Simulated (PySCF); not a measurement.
C$_{4}$H$_{8}$F$_{2}$Si

```yaml
atoms:
  - { symbol: F, position_ang: [2.6141, 0.7714, -0.2556] }
  - { symbol: C, position_ang: [1.7900, -0.3030, -0.1057] }
  - { symbol: F, position_ang: [2.5207, -1.2271, 0.5788] }
  - { symbol: C, position_ang: [0.5322, 0.0764, 0.6236] }
  - { symbol: C, position_ang: [-0.5977, -0.9703, 0.5317] }
  - { symbol: C, position_ang: [-1.7580, -0.0709, 0.0524] }
  - { symbol: Si, position_ang: [-0.5744, 1.4109, -0.2086] }
  - { symbol: H, position_ang: [1.6094, -0.7157, -1.1101] }
  - { symbol: H, position_ang: [0.8058, 0.2949, 1.6567] }
  - { symbol: H, position_ang: [-0.3577, -1.7392, -0.2024] }
  - { symbol: H, position_ang: [-0.7967, -1.4662, 1.4800] }
  - { symbol: H, position_ang: [-2.5055, 0.0801, 0.8282] }
  - { symbol: H, position_ang: [-2.2781, -0.4619, -0.8186] }
  - { symbol: H, position_ang: [-0.2162, 1.7083, -1.5936] }
  - { symbol: H, position_ang: [-0.7924, 2.6203, 0.5789] }
```

Geometry: GFN2-xTB.

The calculation used CAM-B3LYP/def2-SVPD, SCF density, gas phase (PySCF).

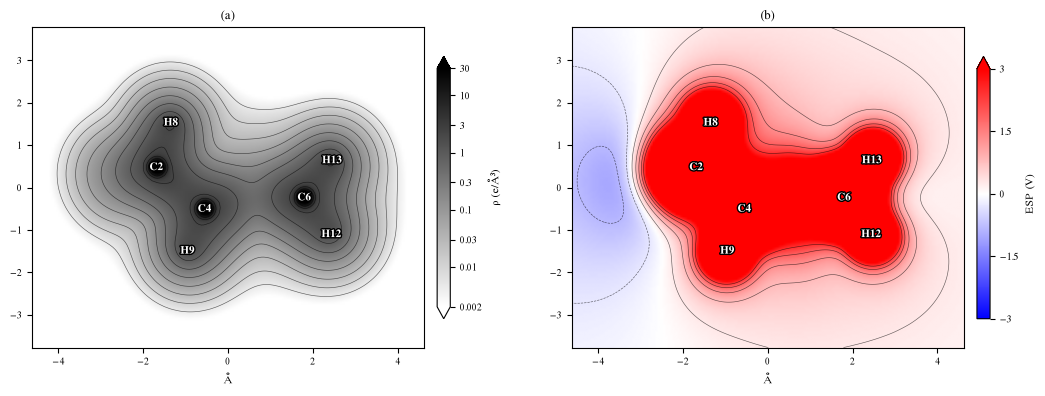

Figure 1. (a) total electron density; (b) electrostatic potential on the plane of atoms C4, C2 and H8.

Question: Read the bonding off the picture.

Answer: The section cuts through C and H sites.
C–C (1.50 Å): the density is about 1.8 e/Å³ at the midpoint.
C–H (1.09 Å): the density is about 1.9 e/Å³ at the midpoint.
In this plane, outside the dense part of the molecule, the potential is most negative (−1.0 V) near F3, which lies off the plane.

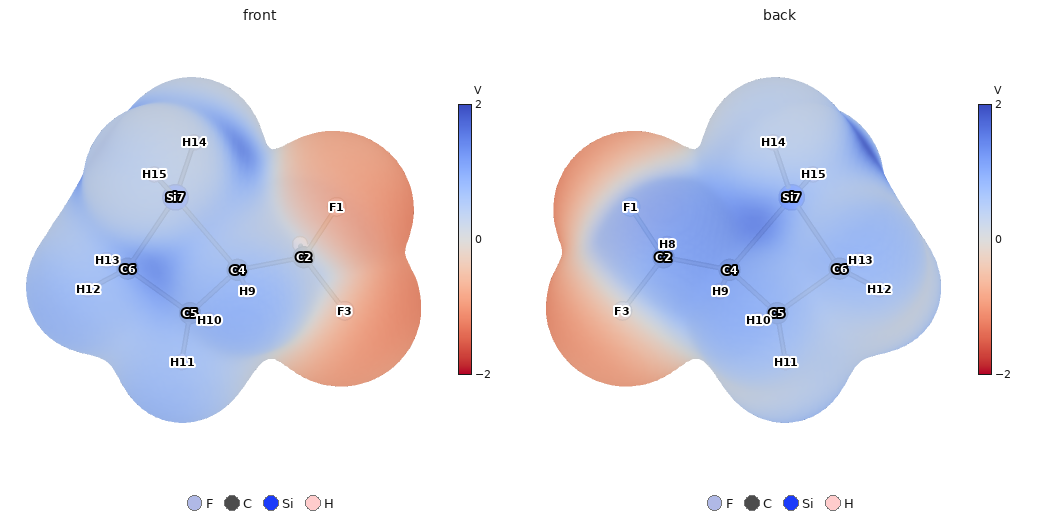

Figure 2. The molecular electrostatic potential painted on the density surface at 0.002 e/bohr³, seen from the front and from behind; red is negative and blue positive.

Question: Describe the electrostatic potential map.

Answer: The most negative region (about −1.1 V) lies over F1 and F3, the most positive (about +1.6 V) over Si7.

Time and hardware: the TDDFT CAM-B3LYP/def2-SVPD run behind this (15 atoms in its input) took 94 s of wall time on one thread of Arm Neoverse N1, with a peak memory of 0.97 GiB. The host was shared with other jobs.
